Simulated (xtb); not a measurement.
## Frequency calculation of C2H10OSi2 (part 1 of 2)

System: C2H10OSi2.
Method: GFN2-xTB (xtb 6.7.1 later snapshot).

The geometry was optimised with GFN2-xTB.

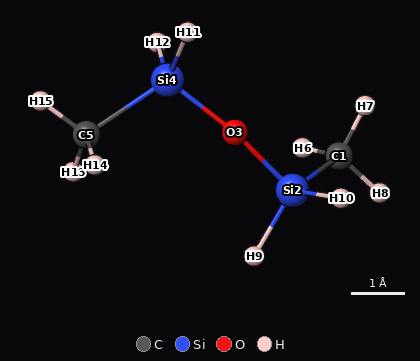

*The structure (ball-and-stick view, seen at a tilt; atoms are numbered from 1 in the order of the input).*

### The input (mol.xyz)
```
15
C2H10OSi2
C     -2.730319     0.284595    -0.272230
Si    -1.217744    -0.691377    -0.866409
O      0.127664     0.136432    -0.503103
Si     1.383133     0.867652     0.215576
C      2.576675    -0.448308     0.876760
H     -2.717935     0.420975     0.806079
H     -2.765893     1.272221    -0.724604
H     -3.652515    -0.228264    -0.528230
H     -1.132749    -1.989982    -0.191220
H     -1.189766    -0.825349    -2.323740
H      1.992710     1.680715    -0.837921
H      0.849933     1.688422     1.307145
H      2.100697    -1.078585     1.623556
H      2.929377    -1.097889     0.079914
H      3.446722     0.008732     1.338427
```

### File input.inp
```
$hess
   sccacc=100
$end
```

Command:
```bash
xtb --hess -I input.inp -- mol.xyz > mol.out
```

### The program's output
```
* xtb version 6.7.1
   ID    Z sym.   atoms
    1    6 C      1, 5
    2   14 Si     2, 4
    3    8 O      3
    4    1 H      6-15

           -------------------------------------------------
          |                Calculation Setup                |
           -------------------------------------------------

          program call               : xtb --hess -I input.inp -- mol.xyz
          coordinate file            : mol.xyz
          omp threads                :                     1

           -------------------------------------------------
          |                 G F N 2 - x T B                 |
           -------------------------------------------------

      * Hamiltonian:
        H0-scaling (s, p, d)           1.850000    2.230000    2.230000
        zeta-weighting                 0.500000
      * Dispersion:
        s8                             2.700000
        a1                             0.520000
        a2                             5.000000
        s9                             5.000000
      * Repulsion:
        kExp                           1.500000    1.000000
        rExp                           1.000000
      * Coulomb:
        alpha                          2.000000
        third order                    shell-resolved
        anisotropic                    true
        a3                             3.000000
        a5                             4.000000
        cn-shift                       1.200000
        cn-exp                         4.000000
        max-rad                        5.000000

          ...................................................
          :                      SETUP                      :
          :.................................................:
          :  # basis functions                  42          :
          :  # atomic orbitals                  40          :
          :  # shells                           22          :
          :  # electrons                        32          :
          :  max. iterations                   250          :
          :  Hamiltonian                  GFN2-xTB          :
          :  restarted?                      false          :
          :  GBSA solvation                  false          :
          :  PC potential                    false          :
          :  electronic temp.          300.0000000     K    :
          :  accuracy                    1.0000000          :
          :  -> integral cutoff          0.2500000E+02      :
          :  -> integral neglect         0.1000000E-07      :
          :  -> SCF convergence          0.1000000E-05 Eh   :
          :  -> wf. convergence          0.1000000E-03 e    :
          :  Broyden damping             0.4000000          :
          :  net charge                          0          :
          :  unpaired electrons                  0          :
          ...................................................

 iter      E             dE          RMSdq      gap      omega  full diag
   1    -17.0704136 -0.170704E+02  0.653E+00    6.57       0.0  T
   2    -17.1937092 -0.123296E+00  0.332E+00    5.52       1.0  T
   3    -17.1965575 -0.284836E-02  0.220E+00    5.86       1.0  T
   4    -17.1988727 -0.231514E-02  0.875E-01    5.62       1.0  T
   5    -17.1989031 -0.304702E-04  0.448E-01    5.78       1.0  T
   6    -17.1995484 -0.645237E-03  0.135E-01    5.69       1.0  T
   7    -17.1995430  0.532293E-05  0.480E-02    5.69       1.0  T
   8    -17.1995429  0.102983E-06  0.402E-02    5.67       1.0  T
   9    -17.1995517 -0.874922E-05  0.132E-02    5.68       2.0  T
  10    -17.1995526 -0.879558E-06  0.161E-03    5.68      16.1  T
  11    -17.1995526 -0.122506E-07  0.930E-04    5.68      27.8  T
  12    -17.1995526 -0.429025E-08  0.300E-04    5.68      85.9  T

   *** convergence criteria satisfied after 12 iterations ***

         #    Occupation            Energy/Eh            Energy/eV
      -------------------------------------------------------------
         1        2.0000           -0.7647647             -20.8103
       ...           ...                  ...                  ...
        10        2.0000           -0.4614843             -12.5576
        11        2.0000           -0.4586426             -12.4803
        12        2.0000           -0.4568502             -12.4315
        13        2.0000           -0.4194241             -11.4131
        14        2.0000           -0.4097985             -11.1512
        15        2.0000           -0.3989859             -10.8570
        16        2.0000           -0.3912731             -10.6471 (HOMO)
        17                         -0.1824576              -4.9649 (LUMO)
        18                         -0.1614620              -4.3936
        19                         -0.1548742              -4.2143
        20                         -0.1373436              -3.7373
        21                         -0.1227661              -3.3406
       ...                                ...                  ...
        40                          0.9065233              24.6678
      -------------------------------------------------------------
                  HL-Gap            0.2088156 Eh            5.6822 eV
             Fermi-level           -0.2868654 Eh           -7.8060 eV

 SCC (total)                   0 d,  0 h,  0 min,  0.008 sec
 SCC setup                      ...        0 min,  0.000 sec (  0.950%)
 Dispersion                     ...        0 min,  0.000 sec (  0.577%)
 classical contributions        ...        0 min,  0.000 sec (  0.151%)
 integral evaluation            ...        0 min,  0.001 sec ( 13.174%)
 iterations                     ...        0 min,  0.005 sec ( 56.465%)
 molecular gradient             ...        0 min,  0.002 sec ( 27.679%)
 printout                       ...        0 min,  0.000 sec (  0.869%)

         :::::::::::::::::::::::::::::::::::::::::::::::::::::
         ::                     SUMMARY                     ::
         :::::::::::::::::::::::::::::::::::::::::::::::::::::
         :: total energy             -17.006181357484 Eh    ::
         :: gradient norm              0.000062352213 Eh/a0 ::
         :: HOMO-LUMO gap              5.682160508146 eV    ::
         ::.................................................::
         :: SCC energy               -17.199535222335 Eh    ::
         :: -> isotropic ES            0.051081005446 Eh    ::
         :: -> anisotropic ES          0.005557316513 Eh    ::
         :: -> anisotropic XC          0.004838344273 Eh    ::
         :: -> dispersion             -0.009001994747 Eh    ::
         :: repulsion energy           0.193353864851 Eh    ::
         :: add. restraining           0.000000000000 Eh    ::
         :: total charge              -0.000000000000 e     ::
         :::::::::::::::::::::::::::::::::::::::::::::::::::::

           -------------------------------------------------
          |                Numerical Hessian                |
           -------------------------------------------------
step length          :   0.00500
SCC accuracy         : 100.00000
Hessian scale factor :   1.00000
frozen atoms in %    :   0.00000    0
RMS gradient         :   0.00006
estimated CPU  time      0.01 min

writing file <hessian>, containing the non-mass-weighted Hessian matrix in atomic units (Eₕ/Bohr²).

 projected vibrational frequencies (cm⁻¹)
eigval :       -0.00    -0.00    -0.00     0.00     0.00     0.00
eigval :       -9.65    17.66    48.42   117.72   122.31   175.98
eigval :      231.29   472.35   480.09   531.61   614.74   616.18
eigval :      703.89   708.47   754.89   772.17   775.18   783.58
eigval :      822.28   829.93   835.71   864.66  1098.61  1376.70
eigval :     1377.06  1488.54  1489.95  1490.57  1491.75  2224.20
eigval :     2228.08  2253.86  2258.82  3027.51  3028.72  3029.76
eigval :     3030.03  3044.73  3045.21
           -------------------------------------------------
          |                Property Printout                |
           -------------------------------------------------

    * Orbital Energies and Occupations

         #    Occupation            Energy/Eh            Energy/eV
      -------------------------------------------------------------
         1        2.0000           -0.7647655             -20.8103
       ...           ...                  ...                  ...
         4        2.0000           -0.5626085             -15.3094
         5        2.0000           -0.5457041             -14.8494
         6        2.0000           -0.4872582             -13.2590
         7        2.0000           -0.4855945             -13.2137
         8        2.0000           -0.4760437             -12.9538
         9        2.0000           -0.4618403             -12.5673
        10        2.0000           -0.4614839             -12.5576
        11        2.0000           -0.4586420             -12.4803
        12        2.0000           -0.4568498             -12.4315
        13        2.0000           -0.4194251             -11.4131
        14        2.0000           -0.4097992             -11.1512
        15        2.0000           -0.3989864             -10.8570
        16        2.0000           -0.3912733             -10.6471 (HOMO)
        17                         -0.1824604              -4.9650 (LUMO)
        18                         -0.1614640              -4.3937
        19                         -0.1548764              -4.2144
        20                         -0.1373456              -3.7374
        21                         -0.1227681              -3.3407
        22                         -0.1200855              -3.2677
        23                         -0.0528235              -1.4374
        24                         -0.0466145              -1.2684
        25                          0.0659518               1.7946
        26                          0.0800644               2.1787
        27                          0.1641002               4.4654
       ...                                ...                  ...
        40                          0.9065222              24.6677
      -------------------------------------------------------------
                  HL-Gap            0.2088129 Eh            5.6821 eV
             Fermi-level           -0.2868669 Eh           -7.8060 eV

     #   Z          covCN         q      C6AA      α(0)
     1   6          3.650    -0.203    24.879     7.165
     2  14          3.524     0.521    99.212    19.227
     3   8          1.540    -0.443    21.775     6.295
     4  14          3.524     0.521    99.212    19.227
     5   6          3.650    -0.203    24.879     7.165
     6   1          0.925     0.031     2.573     2.508
     7   1          0.925     0.031     2.574     2.509
     8   1          0.925     0.018     2.757     2.597
     9   1          0.918    -0.091     5.255     3.585
    10   1          0.918    -0.086     5.113     3.536
    11   1          0.918    -0.086     5.112     3.536
    12   1          0.918    -0.091     5.255     3.585
    13   1          0.925     0.031     2.573     2.508
    14   1          0.925     0.031     2.574     2.509
    15   1          0.925     0.018     2.757     2.597

 Mol. C6AA /au·bohr⁶  :       2799.523841
 Mol. C8AA /au·bohr⁸  :      93350.794495
 Mol. α(0) /au        :         88.548234

Wiberg/Mayer (AO) data.
largest (>0.10) Wiberg bond orders for each atom

 ---------------------------------------------------------------------------
     #   Z sym  total        # sym  WBO       # sym  WBO       # sym  WBO
```

Time and hardware: the xtb run behind this (15 atoms in its input) took 0.46 s of wall time on one thread of Arm Neoverse V1. The host was shared, so the time is rough.
